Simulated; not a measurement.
**Geometry relaxation, with input and output: La₃H₂S₃O (part 1 of 5)**

The run: geometry relaxation of La₃H₂S₃O (slab, 9 atoms in the cell). Method and program: DFT PBEsol, scalar-relativistic, plane waves, PAW, no spin polarisation.

The input holds or restrains some coordinates. Forces given for the steps count only the free coordinates. It belongs to a series of runs on one base structure; here: H2O put at a top S site.

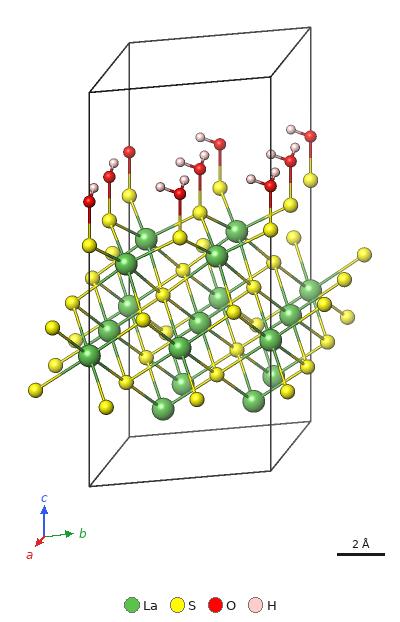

Figure 1. The structure as given in the input (ball-and-stick view of the 2 × 2 repeat of the cell, with the vacuum cut short, seen slightly off an axis; bonded neighbours outside the cell are drawn too). An atom can appear more than once, as a periodic image.

Key numbers

```csv
quantity,value
outcome,converged under the restraints of the input
electrons treated,59
free energy,−21741.6539 eV
"work function, top face",4.83 eV
"work function, bottom face",3.30 eV
Fermi energy,2.042 eV
gap on the k-point mesh,none (metallic)
final volume,405.06 Å³
work function (upper face),4.83 eV
"largest force (length of the vector) at the end, held atoms and coordinates included",0.620 eV/Å
hardware,"4 threads of Arm Neoverse V1, 24 GiB of memory available, shared host"
wall time,23 min (CPU time 1.5 h)
peak memory,1.2 GiB
```

Notes

Notes on the run: the exchange-correlation potential is rough where the density is thin. The cell holds an odd number of electrons but the run has no spin polarisation, so a band is left half filled.

Input
```yaml
crystal:
  lattice:
    - [4.1048285556, 0.0, 0.0]
    - [-2.0524142778, 3.5548858073, 0.0]
    - [0.0, 0.0, 27.7589462023]
  atoms:
    - { symbol: La, position: [0.3333333333, 0.6666666667, 0.3062075893] }
    - { symbol: S, position: [0.6666666667, 0.3333333333, 0.3665769286] }
    - { symbol: La, position: [0.0, 0.0, 0.4269462678] }
    - { symbol: S, position: [0.3333333333, 0.6666666667, 0.4896293265] }
    - { symbol: La, position: [0.6666666667, 0.3333333333, 0.5572920419] }
    - { symbol: S, position: [0.0, 0.0, 0.6045919636] }
    - { symbol: O, position: [0.0, 0.0, 0.6751998312] }
    - { symbol: H, position: [-0.2142422017, 0.0018421784, 0.6888891117] }
    - { symbol: H, position: [-0.007304962, -0.2187286654, 0.6888891117] }
basis:
  ecutwfc: 420
kpoints:
  mp_grid: { grid: [9, 9, 1] }
hamiltonian:
  xc: pbesol
scf:
  occupations: { method: gaussian, width: 0.1 }
output:
  forces: true
  eigenvalues: true
  write_density: true
  write_potential: true
  elf: true
  volumetric_format: npy
relax:
  adjacent_minimum: "off"
  f_tol: 0.03
  max_steps: 70
  constraints: [{ sites: [0, 1, 2] }]
efield:
  axis: 3
  dipole_correction: true
  ramp_width: 0.04
```

Launch command:
```bash
dft run input.yaml --threads 4 --pin off --max-ram 10240MiB --backend cpu --events-out ev --progress --plain --runs-dir out
```

Log
```
Engine: dft, aarch64-unknown-linux-gnu
Pseudopotentials: kind: paw
Pseudopotential: La, paw, valence charge 11, recommended cutoff 420 eV (normal), La.paw
Pseudopotential: S, paw, valence charge 6, recommended cutoff 420 eV (normal), S.paw
Pseudopotential: O, paw, valence charge 6, recommended cutoff 420 eV (normal), O.paw
Pseudopotential: H, paw, valence charge 1, recommended cutoff 420 eV (normal), H.paw
Functional definition: PBEsol
  exchange = pbesol_x
  correlation = pbesol_c
Crystal: 9 atoms, lattice volume = 405.064 Å³
Basis set: ecut = 420 eV, 7869 PW (Γ), exchange–correlation on 60×60×384 points (8 copies of the dense FFT grid, shifted against one another)
Bands: 39, of which v1, the nominal top of the filled ones, is band 30 counted from 1 (29 counted from 0)
Symmetry: 1 space group operations
Space group: P1 (ITA 1), of the structure as read, at distance tolerance 7.4e-5 Å
k-points: 41 of 81 (time reversal used)
Non-local potential: La, projectors of the file, l = 0: 3, l = 1: 2, l = 2: 2, l = 3: 3
Non-local potential: S, projectors of the file, l = 0: 2, l = 1: 2, l = 2: 2
Non-local potential: O, projectors of the file, l = 0: 2, l = 1: 2, l = 2: 1
Non-local potential: H, projectors of the file, l = 0: 2, l = 1: 1
PAW form: soft (Blöchl's): semilocal exchange-correlation on the pseudo side does not see the compensation charge
PAW frozen core: La, regenerated for the run's functional, and the local potential with it (the file was generated under x = pbe(κ = 0.804, μ = 0.2195149727645171), c = pbe(β = 0.06672455060314922))
PAW frozen core: S, regenerated for the run's functional, and the local potential with it (the file was generated under x = pbe(κ = 0.804, μ = 0.2195149727645171), c = pbe(β = 0.06672455060314922))
PAW frozen core: O, regenerated for the run's functional, and the local potential with it (the file was generated under x = pbe(κ = 0.804, μ = 0.2195149727645171), c = pbe(β = 0.06672455060314922))
PAW one-centre angular grid: La, 590 points (default); XC on 64 Gauss nodes
PAW one-centre angular grid: S, 110 points (default); XC on 64 Gauss nodes
PAW one-centre angular grid: O, 110 points (default); XC on 64 Gauss nodes
PAW one-centre angular grid: H, 110 points (default); XC on 64 Gauss nodes
Initial density: superposition of atomic densities (neutral atoms: chi_scale 0, normalization atom), corrected by the library's trained network
Initial wavefunctions: pseudopotential atomic-orbital guess
Functional: x = pbesol(κ = 0.804, μ = 0.12345679012345678), c = pbesol(β = 0.046)
SCF iter   1: F=—  HF=-21739.686332 eV  |F-HF|=—  |Δ(HF+E_count)|=         —  Δρ=6.01e-3  dr2=7.71e-1  ethr=1.77e-3  p=0.012 e·Å  D=5.14e-3 V/Å  ΔV_dip=-0.14 eV  dr2_dipole=1.32e-1  V_vac-E_F(+/−)=3.03/3.17 eV  ⟨swp⟩=9.8  Hψ=9510  notcnv=0
efield: sawtooth ramp at fractional position 0.9775 (placed from the atoms, in the widest stretch of the axis that holds none; the zero of the levels goes with the place), width 0.0400; the density the first Hamiltonian is built on has a dipole p = 0.012 e·Å; the dipole correction subtracts the counter field D = 5.14e-3 V/Å, which shifts the + side's vacuum level by -0.14 eV against the − side's; the planar-averaged density in the ramp window peaks in size at 2.3e-5 e/Å³
preconditioner: auto → LDOS  [metal: Δε(μ)=0.023 eV  Ē_g=10.877 eV  σ=0.100 eV  W_gap=0.13  n_scr=58 (ndim 8)  ℏωp=13.2 eV  f_vac=0.490  D(μ)=2.14/eV (n_scr^D=8)  β→1.0]
SCF iter   2: F=—  HF=-21743.177440 eV  |F-HF|=—  |Δ(HF+E_count)|=    3.49e0  Δρ=2.83e-2  dr2=1.58e2  ethr=1.31e-3  p=0.396 e·Å  D=1.77e-1 V/Å  ΔV_dip=-4.91 eV  dr2_dipole=1.54e2  V_vac-E_F(+/−)=-0.83/4.09 eV  ⟨swp⟩=17.9  Hψ=13410  notcnv=0  defer=178  recentre
SCF iter   3: F=—  HF=-21739.658712 eV  |F-HF|=—  |Δ(HF+E_count)|=    3.52e0  Δρ=4.42e-3  dr2=4.43e-1  ethr=1.31e-3  p=0.015 e·Å  D=6.84e-3 V/Å  ΔV_dip=-0.19 eV  dr2_dipole=1.58e-1  V_vac-E_F(+/−)=2.99/3.18 eV  ⟨swp⟩=12.8  Hψ=8015  notcnv=0  defer=174
SCF iter   4: F=—  HF=-21739.633168 eV  |F-HF|=—  |Δ(HF+E_count)|=   2.55e-2  Δρ=2.76e-3  dr2=3.02e-1  ethr=7.51e-4  p=0.017 e·Å  D=7.45e-3 V/Å  ΔV_dip=-0.21 eV  dr2_dipole=1.74e-1  V_vac-E_F(+/−)=3.01/3.22 eV  ⟨swp⟩=6.0  Hψ=3362  notcnv=0  defer=138
SCF iter   5: F=—  HF=-21739.610851 eV  |F-HF|=—  |Δ(HF+E_count)|=   2.23e-2  Δρ=8.04e-4  dr2=1.37e-1  ethr=5.11e-4  p=0.021 e·Å  D=9.42e-3 V/Å  ΔV_dip=-0.26 eV  dr2_dipole=1.44e-1  V_vac-E_F(+/−)=3.00/3.26 eV  ⟨swp⟩=3.7  Hψ=2359  notcnv=0  defer=127
SCF iter   6: F=—  HF=-21739.603868 eV  |F-HF|=—  |Δ(HF+E_count)|=   6.98e-3  Δρ=6.07e-4  dr2=8.45e-2  ethr=2.33e-4  p=0.031 e·Å  D=1.41e-2 V/Å  ΔV_dip=-0.39 eV  dr2_dipole=9.40e-2  V_vac-E_F(+/−)=2.87/3.27 eV  ⟨swp⟩=2.5  Hψ=1958  notcnv=0  defer=119
SCF iter   7: F=—  HF=-21739.597443 eV  |F-HF|=—  |Δ(HF+E_count)|=   6.42e-3  Δρ=4.72e-4  dr2=4.24e-2  ethr=1.43e-4  p=0.057 e·Å  D=2.53e-2 V/Å  ΔV_dip=-0.70 eV  dr2_dipole=4.67e-2  V_vac-E_F(+/−)=2.57/3.27 eV  ⟨swp⟩=2.4  Hψ=1754  notcnv=0  defer=117
SCF iter   8: F=—  HF=-21739.592739 eV  |F-HF|=—  |Δ(HF+E_count)|=   4.70e-3  Δρ=4.08e-4  dr2=3.96e-3  ethr=7.19e-5  p=0.098 e·Å  D=4.38e-2 V/Å  ΔV_dip=-1.22 eV  dr2_dipole=3.53e-3  V_vac-E_F(+/−)=2.08/3.30 eV  ⟨swp⟩=3.2  Hψ=2288  notcnv=0  defer=114
SCF iter   9: F=—  HF=-21739.593042 eV  |F-HF|=—  |Δ(HF+E_count)|=   3.02e-4  Δρ=1.34e-4  dr2=4.40e-3  ethr=6.72e-6  p=0.097 e·Å  D=4.34e-2 V/Å  ΔV_dip=-1.21 eV  dr2_dipole=5.00e-3  V_vac-E_F(+/−)=2.08/3.29 eV  ⟨swp⟩=2.6  Hψ=2345  notcnv=0  defer=109
SCF iter  10: F=—  HF=-21739.592888 eV  |F-HF|=—  |Δ(HF+E_count)|=   1.53e-4  Δρ=1.01e-4  dr2=1.47e-3  ethr=6.72e-6  p=0.118 e·Å  D=5.29e-2 V/Å  ΔV_dip=-1.47 eV  dr2_dipole=1.37e-3  V_vac-E_F(+/−)=1.82/3.29 eV  ⟨swp⟩=2.1  Hψ=1667  notcnv=0  defer=106
SCF iter  11: F=-21739.592789 eV  HF=-21739.592809 eV  |F-HF|=1.96e-5  |Δ(HF+E_count)|=   7.94e-5  Δρ=2.47e-5  dr2=1.42e-5  ethr=3.81e-8  p=0.114 e·Å  D=5.11e-2 V/Å  ΔV_dip=-1.42 eV  dr2_dipole=8.06e-6  V_vac-E_F(+/−)=1.87/3.29 eV  ⟨swp⟩=34.9  Hψ=26004  notcnv=0
SCF 1 converged in 11 iterations: F = -21739.592789 eV  dr2 = 1.42e-5
  greatest PAW one-centre occupation: 0.972 electrons in one spin orbital (limit 2), on the La atom at site 0 (counted from 0), in its partial waves of l = 0
relax step   1: F+E_penalty+E_count = -21739.59278910 eV  Δ(F+E_penalty+E_count) = +0.000e0 eV  max|allowed force component| = 3.996e0 eV/Å  Δτ_max = 0.0000 Å  (11 SCF iters, dr2 threshold 2.25e-5 eV, accepted)
Initial density: handed on by an earlier stage of this run
Initial wavefunctions: those handed on with the density
iter 1 solved again at ethr=2.80e-3 eV; its pass at ethr=3.10e-3 eV (dr2=1.65e0 eV) is discarded
SCF iter   1: F=—  HF=-21740.343704 eV  |F-HF|=—  |Δ(HF+E_count)|=         —  Δρ=8.66e-3  dr2=1.71e0  ethr=2.80e-3  p=0.114 e·Å  D=5.11e-2 V/Å  ΔV_dip=-1.42 eV  dr2_dipole=1.11e0  V_vac-E_F(+/−)=1.97/3.39 eV  ⟨swp⟩=1.0  Hψ=7634  notcnv=0  defer=13
efield: sawtooth ramp at fractional position 0.9775 (handed on by an earlier solve), width 0.0400; the density the first Hamiltonian is built on has a dipole p = 0.114 e·Å; the dipole correction subtracts the counter field D = 5.11e-2 V/Å, which shifts the + side's vacuum level by -1.42 eV against the − side's; the planar-averaged density in the ramp window peaks in size at 2.3e-6 e/Å³
preconditioner: auto → LDOS  [metal: Δε(μ)=0.074 eV  Ē_g=10.904 eV  σ=0.100 eV  W_gap=0.36  n_scr=58 (ndim 8)  ℏωp=13.2 eV  f_vac=0.487  D(μ)=2.89/eV (n_scr^D=10)  β→1.0]
SCF iter   2: F=—  HF=-21740.284408 eV  |F-HF|=—  |Δ(HF+E_count)|=   5.93e-2  Δρ=2.80e-3  dr2=1.23e-1  ethr=2.80e-3  p=0.095 e·Å  D=4.26e-2 V/Å  ΔV_dip=-1.18 eV  dr2_dipole=4.36e-3  V_vac-E_F(+/−)=2.14/3.33 eV  ⟨swp⟩=3.1  Hψ=2523  notcnv=0  defer=26
SCF iter   3: F=—  HF=-21740.324890 eV  |F-HF|=—  |Δ(HF+E_count)|=   4.05e-2  Δρ=4.92e-3  dr2=4.28e-1  ethr=2.09e-4  p=0.040 e·Å  D=1.81e-2 V/Å  ΔV_dip=-0.50 eV  dr2_dipole=1.13e-1  V_vac-E_F(+/−)=2.81/3.31 eV  ⟨swp⟩=3.3  Hψ=3789  notcnv=0  defer=87
SCF iter   4: F=—  HF=-21740.282207 eV  |F-HF|=—  |Δ(HF+E_count)|=   4.27e-2  Δρ=1.69e-3  dr2=4.13e-2  ethr=2.09e-4  p=0.080 e·Å  D=3.56e-2 V/Å  ΔV_dip=-0.99 eV  dr2_dipole=1.72e-3  V_vac-E_F(+/−)=2.31/3.30 eV  ⟨swp⟩=3.1  Hψ=3431  notcnv=0  defer=77
SCF iter   5: F=—  HF=-21740.275454 eV  |F-HF|=—  |Δ(HF+E_count)|=   6.75e-3  Δρ=2.67e-4  dr2=4.23e-4  ethr=7.00e-5  p=0.082 e·Å  D=3.65e-2 V/Å  ΔV_dip=-1.01 eV  dr2_dipole=9.68e-5  V_vac-E_F(+/−)=2.29/3.30 eV  ⟨swp⟩=2.0  Hψ=2495  notcnv=0  defer=71
SCF iter   6: F=—  HF=-21740.275446 eV  |F-HF|=—  |Δ(HF+E_count)|=   7.86e-6  Δρ=1.41e-4  dr2=9.31e-5  ethr=1.69e-7  p=0.086 e·Å  D=3.82e-2 V/Å  ΔV_dip=-1.06 eV  dr2_dipole=2.31e-6  V_vac-E_F(+/−)=2.24/3.30 eV  ⟨swp⟩=24.6  Hψ=21587  notcnv=0
SCF iter   7: F=-21740.275425 eV  HF=-21740.275433 eV  |F-HF|=7.84e-6  |Δ(HF+E_count)|=   1.30e-5  Δρ=2.99e-5  dr2=1.16e-5  ethr=1.58e-7  p=0.085 e·Å  D=3.81e-2 V/Å  ΔV_dip=-1.06 eV  dr2_dipole=2.71e-8  V_vac-E_F(+/−)=2.25/3.30 eV  ⟨swp⟩=18.2  Hψ=18105  notcnv=0
SCF 2 converged in 7 iterations: F = -21740.275425 eV  dr2 = 1.16e-5
relax step   2: F+E_penalty+E_count = -21740.27542512 eV  Δ(F+E_penalty+E_count) = -6.826e-1 eV  max|allowed force component| = 3.425e0 eV/Å  Δτ_max = 0.1951 Å  (7 SCF iters, dr2 threshold 1.00e-4 eV, accepted)
[... from here on the SCF iterations and repeated set-up lines of each step are left out, up to the last step ...]
SCF 3 converged in 6 iterations: F = -21741.006038 eV  dr2 = 5.58e-6
relax step   3: F+E_penalty+E_count = -21741.00603804 eV  Δ(F+E_penalty+E_count) = -7.306e-1 eV  max|allowed force component| = 1.860e0 eV/Å  Δτ_max = 0.1945 Å  (6 SCF iters, dr2 threshold 1.00e-4 eV, accepted)
SCF 4 converged in 6 iterations: F = -21741.191105 eV  dr2 = 2.29e-5
relax step   4: F+E_penalty+E_count = -21741.19110520 eV  Δ(F+E_penalty+E_count) = -1.851e-1 eV  max|allowed force component| = 1.262e0 eV/Å  Δτ_max = 0.2000 Å  (6 SCF iters, dr2 threshold 1.00e-4 eV, accepted)
SCF 5 converged in 6 iterations: F = -21741.331238 eV  dr2 = 1.68e-5
relax step   5: F+E_penalty+E_count = -21741.33123846 eV  Δ(F+E_penalty+E_count) = -1.401e-1 eV  max|allowed force component| = 8.202e-1 eV/Å  Δτ_max = 0.2000 Å  (6 SCF iters, dr2 threshold 1.00e-4 eV, accepted)
SCF 6 converged in 7 iterations: F = -21741.417166 eV  dr2 = 1.83e-6
relax step   6: F+E_penalty+E_count = -21741.41716621 eV  Δ(F+E_penalty+E_count) = -8.593e-2 eV  max|allowed force component| = 4.815e-1 eV/Å  Δτ_max = 0.2000 Å  (7 SCF iters, dr2 threshold 1.00e-4 eV, accepted)
SCF 7 converged in 6 iterations: F = -21741.462130 eV  dr2 = 1.38e-5
relax step   7: F+E_penalty+E_count = -21741.46212951 eV  Δ(F+E_penalty+E_count) = -4.496e-2 eV  max|allowed force component| = 7.941e-1 eV/Å  Δτ_max = 0.1927 Å  (6 SCF iters, dr2 threshold 7.99e-5 eV, accepted)
SCF 8 converged in 7 iterations: F = -21741.482442 eV  dr2 = 3.00e-6
relax step   8: F+E_penalty+E_count = -21741.48244231 eV  Δ(F+E_penalty+E_count) = -2.031e-2 eV  max|allowed force component| = 3.491e-1 eV/Å  Δτ_max = 0.1922 Å  (7 SCF iters, dr2 threshold 1.00e-4 eV, accepted)
SCF 9 converged in 6 iterations: F = -21741.504603 eV  dr2 = 1.02e-5
relax step   9: F+E_penalty+E_count = -21741.50460312 eV  Δ(F+E_penalty+E_count) = -2.216e-2 eV  max|allowed force component| = 1.778e-1 eV/Å  Δτ_max = 0.1750 Å  (6 SCF iters, dr2 threshold 2.36e-5 eV, accepted)
SCF 10 converged in 7 iterations: F = -21741.515585 eV  dr2 = 4.28e-7
relax step  10: F+E_penalty+E_count = -21741.51558487 eV  Δ(F+E_penalty+E_count) = -1.098e-2 eV  max|allowed force component| = 1.351e-1 eV/Å  Δτ_max = 0.1820 Å  (7 SCF iters, dr2 threshold 6.11e-6 eV, accepted)
SCF 11 converged in 7 iterations: F = -21741.526415 eV  dr2 = 1.27e-6
relax step  11: F+E_penalty+E_count = -21741.52641511 eV  Δ(F+E_penalty+E_count) = -1.083e-2 eV  max|allowed force component| = 2.735e-1 eV/Å  Δτ_max = 0.1950 Å  (7 SCF iters, dr2 threshold 4.73e-6 eV, accepted)
SCF 12 converged in 6 iterations: F = -21741.537244 eV  dr2 = 1.12e-5
relax step  12: F+E_penalty+E_count = -21741.53724448 eV  Δ(F+E_penalty+E_count) = -1.083e-2 eV  max|allowed force component| = 5.934e-1 eV/Å  Δτ_max = 0.1959 Å  (6 SCF iters, dr2 threshold 4.31e-5 eV, accepted)
SCF 13 converged in 6 iterations: F = -21741.551751 eV  dr2 = 7.10e-6
relax step  13: F+E_penalty+E_count = -21741.55175057 eV  Δ(F+E_penalty+E_count) = -1.451e-2 eV  max|allowed force component| = 7.942e-1 eV/Å  Δτ_max = 0.1956 Å  (6 SCF iters, dr2 threshold 1.00e-4 eV, accepted)
SCF 14 converged in 6 iterations: F = -21741.570265 eV  dr2 = 8.72e-6
relax step  14: F+E_penalty+E_count = -21741.57026521 eV  Δ(F+E_penalty+E_count) = -1.851e-2 eV  max|allowed force component| = 1.506e-1 eV/Å  Δτ_max = 0.2000 Å  (6 SCF iters, dr2 threshold 1.00e-4 eV, accepted)
SCF 15 converged in 9 iterations: F = -21741.573537 eV  dr2 = 2.86e-9
relax step  15: F+E_penalty+E_count = -21741.57353673 eV  Δ(F+E_penalty+E_count) = -3.272e-3 eV  max|allowed force component| = 6.123e-2 eV/Å  Δτ_max = 0.0993 Å  (9 SCF iters, dr2 threshold 1.42e-6 eV, accepted)
SCF 16 converged in 9 iterations: F = -21741.574462 eV  dr2 = 4.38e-11
relax step  16: F+E_penalty+E_count = -21741.57446174 eV  Δ(F+E_penalty+E_count) = -9.250e-4 eV  max|allowed force component| = 9.419e-2 eV/Å  Δτ_max = 0.0768 Å  (9 SCF iters, accepted)
SCF 17 converged in 7 iterations: F = -21741.573594 eV  dr2 = 2.11e-7
relax step  17: F+E_penalty+E_count = -21741.57359394 eV  Δ(F+E_penalty+E_count) = +8.678e-4 eV  max|allowed force component| = 3.440e-1 eV/Å  Δτ_max = 0.1251 Å  (7 SCF iters, dr2 threshold 1.47e-6 eV, rejected (line search))
SCF 18 converged in 9 iterations: F = -21741.575307 eV  dr2 = 3.47e-10
relax step  18: F+E_penalty+E_count = -21741.57530674 eV  Δ(F+E_penalty+E_count) = -8.450e-4 eV  max|allowed force component| = 3.467e-2 eV/Å  Δτ_max = 0.0616 Å  (9 SCF iters, accepted)
SCF 19 converged in 9 iterations: F = -21741.574766 eV  dr2 = 3.12e-10
relax step  19: F+E_penalty+E_count = -21741.57476577 eV  Δ(F+E_penalty+E_count) = +5.410e-4 eV  max|allowed force component| = 2.193e-1 eV/Å  Δτ_max = 0.0963 Å  (9 SCF iters, rejected (line search))
SCF 20 converged in 9 iterations: F = -21741.576185 eV  dr2 = 8.67e-11
```
